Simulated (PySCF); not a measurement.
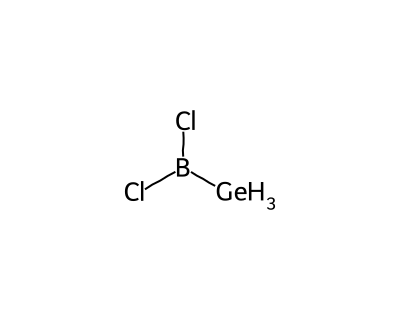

Simulated data, not a measurement (program: PySCF).

Skeletal drawing of a molecule.

**Give its SMILES.**

Cl[B](Cl)[GeH3]

**Give the formula, hydrogens included.**

BCl2GeH3.

The PBE0-D3(BJ)/def2-SVP geometry optimisation behind this (7 atoms in its input) needed 18 s of wall time on one thread of Intel Xeon Platinum 8488C, with a peak memory of 0.42 GiB. The host was shared, so the time is rough.
